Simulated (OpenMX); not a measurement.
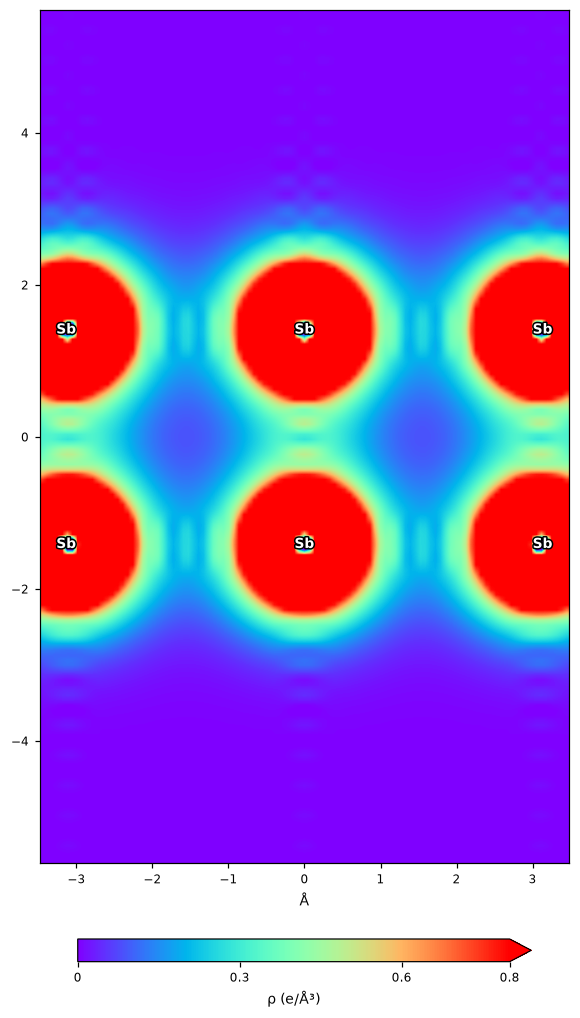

Figure. Sb. Valence electron density on the (010) plane of the calculation cell, a cut from vacuum to vacuum.

The calculation used Kohn-Sham DFT of a periodic cell, PBE, spin-orbit coupling, OpenMX 2013 PBE set in OpenMX 3.8.5.

In a pseudopotential calculation such maps are meaningful between the atoms, not at the nuclei.

```
CELL_PARAMETERS angstrom
3.13334 0.00000 0.00000
0.00000 3.13334 0.00000
0.00000 0.00000 31.36000
ATOMIC_POSITIONS crystal
Sb 0.00000 0.00000 0.24201
Sb 0.00000 0.00000 0.33197
```

**What do the fields say about this system?**

The section cuts through Sb sites. Sb–Sb (2.82 Å): ρ at the midpoint is about 0.28 e/Å³. Sb–Sb (3.13 Å): ρ is about 0.26 e/Å³ halfway. The density dies away to nearly zero in the vacuum.

Run time: the PBE band structure with spin-orbit coupling behind this (2 atoms in its input) took 3.8 min on one thread of Intel Xeon Platinum 8259CL (Skylake/Cascade Lake). The host was shared with other jobs, which can slow a run.
